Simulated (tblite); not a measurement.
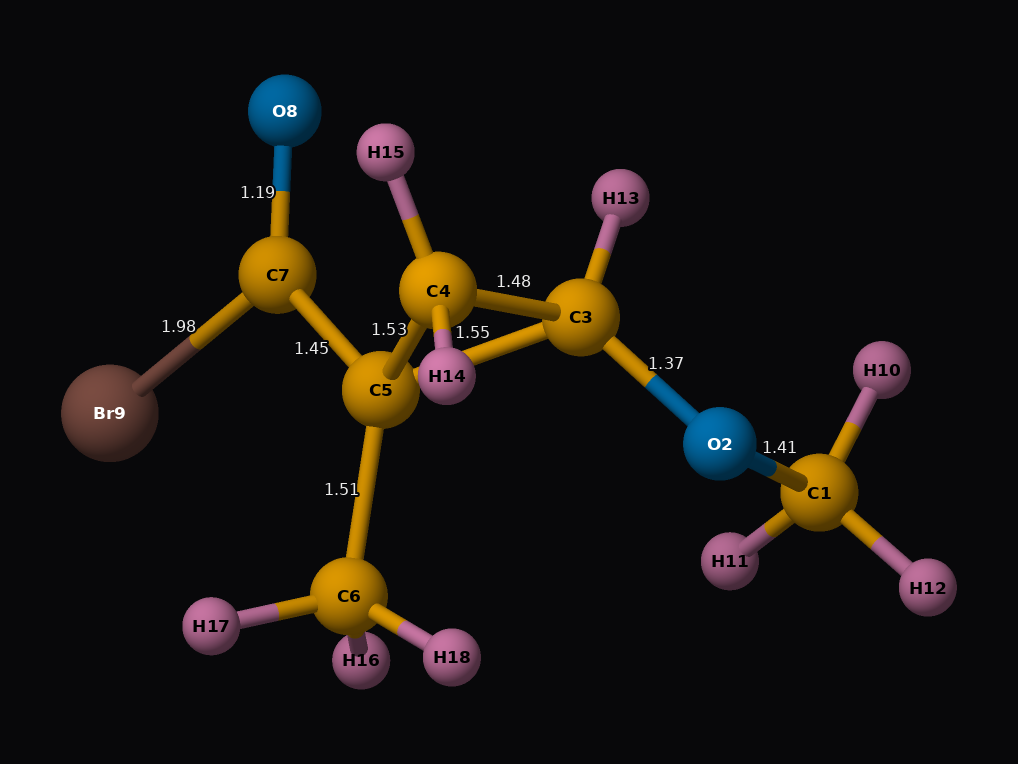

Bond lengths are marked in Å; every bond is drawn as one stick. The computed structure is the end point of a GFN2-xTB optimisation. A GFN2-xTB frequency run at this geometry shows a minimum.

Assign a bond order to each marked bond.

C1–O2 single; O2–C3 single; C3–C4 single; C3–C5 single; C4–C5 single; C5–C6 single; C5–C7 single; C7–O8 double; C7–Br9 single.

Write the SMILES.

CO[C@@H]1C[C@@]1(C)C(=O)Br
